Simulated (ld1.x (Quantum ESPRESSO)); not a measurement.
# Pseudopotential generation for Lu: TM, PBEsol

Aim: build the potential from the settings below, then test how well it stands in for the atom: other configurations, scattering, ghost states and the plane-wave cutoff that it needs.

Program: ld1.x (Quantum ESPRESSO) 7.5. Reference atom: PBEsol, scalar-relativistic, spherical and spin-unpolarised. All values are calculated.

### Step 1. Settings

The settings as typed:

- element: lutetium (Lu, Z = 71)
- type: norm-conserving Troullier–Martins (Kleinman–Bylander form)
- frozen core: [Kr] 4d10
- valence charge: 25
- reference configuration: 4f14 5s2 5p6 5d1 6s2 6p0
- partial waves: 5p (bound): rc 1.95 bohr; 5d (bound): rc 2.50 bohr; 4f (bound): rc 0.85 bohr; 5s (bound): rc 1.45 bohr
- occupied shells without a wave: 6s
- local potential: the s channel
- core correction: a·sin(br)/r model core, default radius (core density twice the valence density)

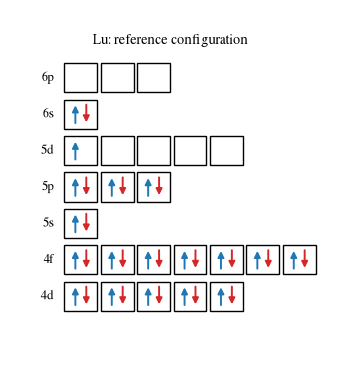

The outer shells as boxes. The arrows follow Hund's rule for the drawing; the calculation itself is spin-unpolarised.

An earlier all-electron run gives the scale for the radii.

All-electron outer shells of the reference configuration (PBEsol, scalar-relativistic, ld1.x):

```csv
shell,level (eV),outermost node (bohr),outermost maximum (bohr)
4p,-357.81,0.25,0.47
4d,-191.76,0.23,0.48
5s,-61.09,0.57,1.04
5p,-31.68,0.61,1.19
4f,-9.65,–,0.47
6s,-4.67,1.41,3.04
5d,-1.77,0.68,1.84
6p,-1.32,1.73,4.26
```

### Step 2. Generation

The input, Lu.in:

```
 &input
   title='Lu', zed=71., rel=1, dft='PBESOL', iswitch=3,
   config='[Xe] 4f14 5d1 6s2 6p0',
   nld=4, rlderiv=2.70, eminld=-6.0, emaxld=5.0, deld=0.02
 /
 &inputp
   pseudotype=2, tm=.true., lloc=0,
   nlcc=.true.,
   file_pseudopw='Lu.UPF', file_wfcaegen='ae.wfc', file_wfcncgen='nc.wfc', file_beta='beta', file_chi='chi'
 /
4
5P  2  1   6.00   0.00  1.95  1.95  0.0
5D  3  2   1.00   0.00  2.50  2.50  0.0
4F  4  3  14.00   0.00  0.85  0.85  0.0
5S  1  0   2.00   0.00  1.45  1.45  0.0
 &test
   configts(1)='4f14 5s2 5p6 5d1 6s2 6p0'
 /
```

Started as:

```bash
$ ld1.x < Lu.in > Lu.out
```

Output in Lu.out (without the banner and most projector matrices):

```text
     Program LD1 v.7.5
     --------------------------- All-electron run ----------------------------

     Lu
     scalar relativistic calculation

     atomic number is 71.00
     dft =PBESOL   lsd =0 sic =0 latt =0  beta=0.20 tr2=1.0E-14
     Exchange-correlation= PBESOL
                           (   1   4  10   8   0   0   0)
     mesh =1271 r(mesh) = 100.71756 a.u. xmin = -7.00 dx = 0.01250
     1 Ry =  13.60569312 eV, c = 137.03599908

     n l     nl                  e(Ry)          e(Ha)          e(eV)
     1 0     1S 1( 2.00)     -4646.7559     -2323.3779    -63222.3348
     2 0     2S 1( 2.00)      -791.0084      -395.5042    -10762.2176
     2 1     2P 1( 6.00)      -695.9169      -347.9585     -9468.4322
     3 0     3S 1( 2.00)      -179.2431       -89.6216     -2438.7273
     3 1     3P 1( 6.00)      -150.7136       -75.3568     -2050.5628
     4 0     4S 1( 2.00)       -35.6600       -17.8300      -485.1794
     4 1     4P 1( 6.00)       -26.2987       -13.1493      -357.8118
     3 2     3D 1(10.00)      -116.4633       -58.2317     -1584.5642
     5 0     5S 1( 2.00)        -4.4897        -2.2448       -61.0853
     5 1     5P 1( 6.00)        -2.3283        -1.1642       -31.6787
     4 2     4D 1(10.00)       -14.0943        -7.0472      -191.7629
     4 3     4F 1(14.00)        -0.7094        -0.3547        -9.6518
     5 2     5D 1( 1.00)        -0.1299        -0.0650        -1.7675
     6 0     6S 1( 2.00)        -0.3436        -0.1718        -4.6756
     6 1     6P 1( 0.00)        -0.0970        -0.0485        -1.3193

     final scf error:  1.9E-15 reached in  34 iterations

     Etot =  -29117.769752 Ry,  -14558.884876 Ha, -396167.439666 eV

     Ekin =   31818.618912 Ry,   15909.309456 Ha,  432914.364517 eV
     Encl =  -71767.991384 Ry,  -35883.995692 Ha, -976453.266827 eV
     Eh   =   11422.952952 Ry,    5711.476476 Ha,  155417.192423 eV
     Exc  =    -591.350232 Ry,    -295.675116 Ha,   -8045.729779 eV

     normalization and overlap integrals

     s(1S/1S) =  1.000000  <r> =   0.0193  <r2> =    0.0005  r(max) =   0.0121
     s(2S/2S) =  1.000000  <r> =   0.0818  <r2> =    0.0079  r(max) =   0.0689
     s(2P/2P) =  1.000000  <r> =   0.0729  <r2> =    0.0065  r(max) =   0.0564
     s(3S/3S) =  1.000000  <r> =   0.2127  <r2> =    0.0517  r(max) =   0.1969
     s(3P/3P) =  1.000000  <r> =   0.2124  <r2> =    0.0523  r(max) =   0.1920
     s(4S/4S) =  1.000000  <r> =   0.4780  <r2> =    0.2581  r(max) =   0.4437
     s(4P/4P) =  1.000000  <r> =   0.5080  <r2> =    0.2937  r(max) =   0.4664
     s(3D/3D) =  1.000000  <r> =   0.1925  <r2> =    0.0435  r(max) =   0.1572
     s(5S/5S) =  1.000000  <r> =   1.1709  <r2> =    1.5449  r(max) =   1.0380
     s(5P/5P) =  1.000000  <r> =   1.3946  <r2> =    2.2185  r(max) =   1.1910
     s(4D/4D) =  1.000000  <r> =   0.5477  <r2> =    0.3483  r(max) =   0.4782
     s(4F/4F) =  1.000000  <r> =   0.7247  <r2> =    0.7013  r(max) =   0.4664
     s(5D/5D) =  1.000000  <r> =   2.9076  <r2> =   10.8458  r(max) =   1.8447
     s(6S/6S) =  1.000000  <r> =   3.6304  <r2> =   15.0329  r(max) =   3.0414
     s(6P/6P) =  1.000000  <r> =   5.3330  <r2> =   33.1609  r(max) =   4.2623

     ------------------------ End of All-electron run ------------------------

     --------------------- Generating NC pseudopotential ---------------------

      Generating local pot.: lloc=0, matching radius rcloc =   1.4500

      Computing core charge for nlcc:

       r > 0.57 : true rho core
       r < 0.57 : rho core = a sin(br)/r    a= 101.87  b=   4.31

      Integrated core pseudo-charge :  22.61

      Wfc   5P  rcut= 1.939  Using Troullier-Martins method

      Wfc   5D  rcut= 2.490  Using Troullier-Martins method

      Wfc   4F  rcut= 0.850  Using Troullier-Martins method

     ------------------- End of pseudopotential generation -------------------

     [... the all-electron block is printed once more ...]


     Computing logarithmic derivative in   2.70091
     Computing logarithmic derivative in   2.70091
     Computing the partial wave expansion
       no projector for channel:   0
     R is outside the sphere for l=    1 j= 0.00
     R is outside the sphere for l=    2 j= 0.00
     R is outside the sphere for l=    3 j= 0.00

     ---------------------- Testing the pseudopotential ----------------------

     Lu
     scalar relativistic calculation

     atomic number is 71.00   valence charge is 25.00
     dft =PBESOL   lsd =0 sic =0 latt =0  beta=0.20 tr2=1.0E-14
     mesh =1271 r(mesh) = 100.71756 xmin = -7.00 dx = 0.01250

     n l     nl             e AE (Ry)        e PS (Ry)    De AE-PS (Ry)
     4 3     4F   1(14.00)       -0.70939       -0.70926       -0.00013
     1 0     5S   1( 2.00)       -4.48969       -4.48971        0.00002
     2 1     5P   1( 6.00)       -2.32834       -2.32835        0.00000
     3 2     5D   1( 1.00)       -0.12991       -0.12991       -0.00000
     2 0     6S   1( 2.00)       -0.34365       -0.35616        0.01251  !
     3 1     6P   1( 0.00)       -0.09697       -0.09831        0.00135

     eps = 2.0E-15  iter = 19

     Etot =  -29117.769752 Ry,  -14558.884876 Ha, -396167.439666 eV
     Etotps =  -624.280840 Ry,    -312.140420 Ha,   -8493.773526 eV

     Ekin =     705.187255 Ry,     352.593628 Ha,    9594.561389 eV
     Encl =   -1063.588939 Ry,    -531.794469 Ha,  -14470.864707 eV
     Ehrt =     523.771741 Ry,     261.885870 Ha,    7126.277571 eV
     Ecxc =    -144.474043 Ry,     -72.237021 Ha,   -1965.669493 eV
     (Ecc =     -74.811317 Ry,     -37.405659 Ha,   -1017.859824 eV)
     Epseu=    -645.176854 Ry,    -322.588427 Ha,   -8778.078286 eV

     ---------------------- End of pseudopotential test ----------------------
```

It took 5.6 s on 1 thread of AMD EPYC 7R43, shared host. This counts the later configuration tests of the new file too.

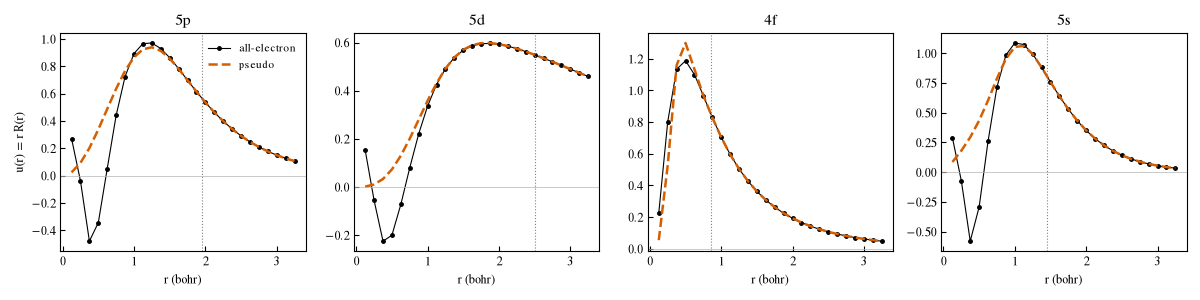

Bound waves of the atom and their pseudo partners (5p, 5d, 4f, 5s), with the matching radii dotted. The curves join 26 sampled radii, too few to resolve the innermost nodes.

(Continued in part 2 of 2.)
